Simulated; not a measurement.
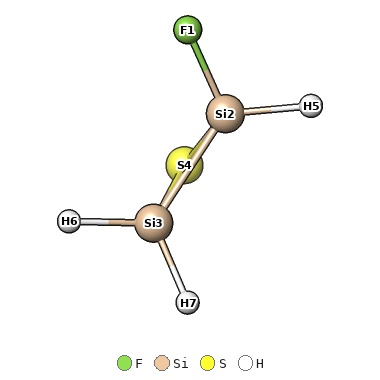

The system is FH₃SSi₂ (SMILES F[SiH]1[SiH2]S1) with the probe HF; the picture shows it without the atoms that are moved over the map. The probe is moved over a plane parallel to the molecule's main plane, 4.28 Å above it. First axis: x of the probe's F atom. Second axis: y of the probe's F atom. Nothing is relaxed (molecule and probe rigid, the probe upright with F nearest the plane). The grid has 21 × 17 points. Energies: meV, counted from the lowest grid point. Method: RKS PBE0-D4/def2-SVP.

Range: x of the probe's F atom from −3.80 to 3.80 Å; y of the probe's F atom from −3.04 to 3.04 Å.

What will the energy surface look like?

The lowest grid point is at x of the probe's F atom = 0.00 Å, y of the probe's F atom = 0.38 Å. It is the only kind of minimum in the scanned range. The highest grid point, x of the probe's F atom = −3.42 Å, y of the probe's F atom = −3.04 Å, lies 97 meV above the lowest. Fitted over the points near the minimum, the curvatures are about 0.011 and 0.033 eV/Å² along the soft and the stiff direction.

```
y of the probe's F atom ↓, x of the probe's F atom →  −3.80  −3.04  −2.28  −1.52  −0.76  0.00  0.76  1.52  2.28  3.04  3.80
                                                2.66     77     71     66     62     59    56    55    60    69    78    85
                                                1.90     75     67     59     51     41    31    28    35    50    69    82
                                                1.14     76     67     56     41     21     8     6    11    27    54    77
                                                0.38     80     71     58     37     12     0     3     5    15    43    73
                                               −0.38     85     79     67     44     17     4     7     7    14    41    72
                                               −1.14     90     87     78     60     35    16    11    13    25    52    77
                                               −1.90     94     93     88     77     60    42    33    35    48    69    84
                                               −2.66     96     96     94     89     81    71    65    65    73    83    89
```

The table holds every second grid line.

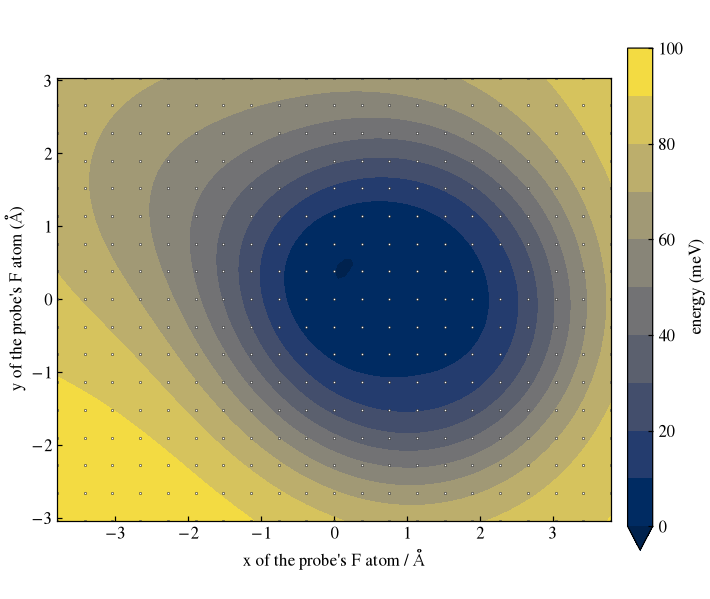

Drawn: filled contours, dots at the grid points. Between grid points the surface is interpolated.

Time for the 357 points that were run: 14 min on 1 thread of Intel(R) Xeon(R) 6975P-C (Granite Rapids) (shared host).
